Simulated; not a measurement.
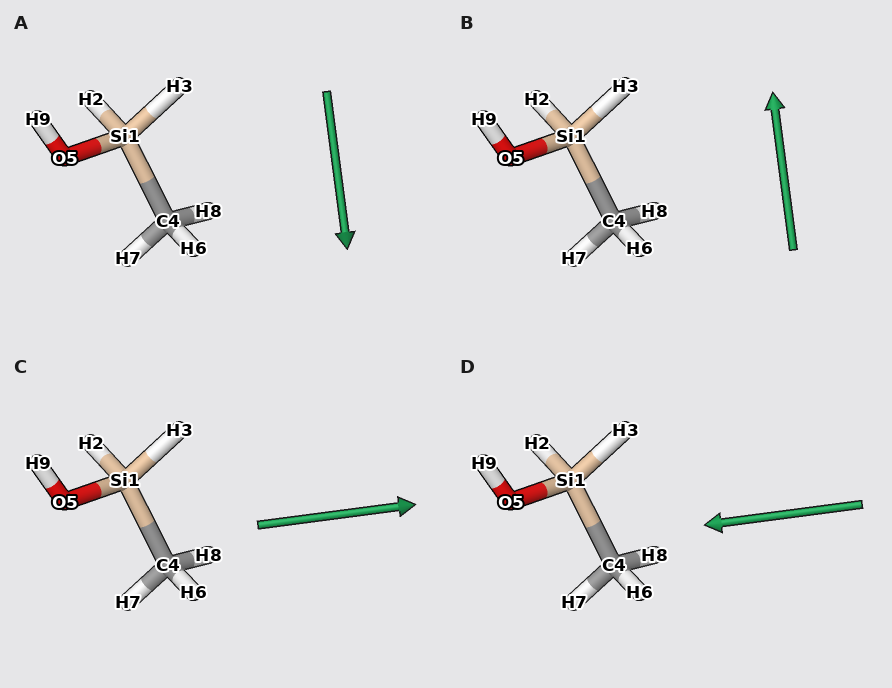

The same molecule four times, each with an arrow. The computed structure is the end point of a PBE0-D4/def2-TZVP optimisation. Properties computed with RKS PBE0-D4/def2-TZVP.

Which arrow points along the dipole moment, from the negative to the positive end?

Answer. B. The dipole moment is 0.57 D; it points from the side of H6, H7 to the side of H2, H3 (the outermost atoms at the two ends).

Timing: the PBE0-D4/def2-TZVP vibrational analysis behind this (9 atoms in its input) needed 25 s of wall time on 8 threads of Arm Neoverse V1. The host was shared, and the program was a development build.
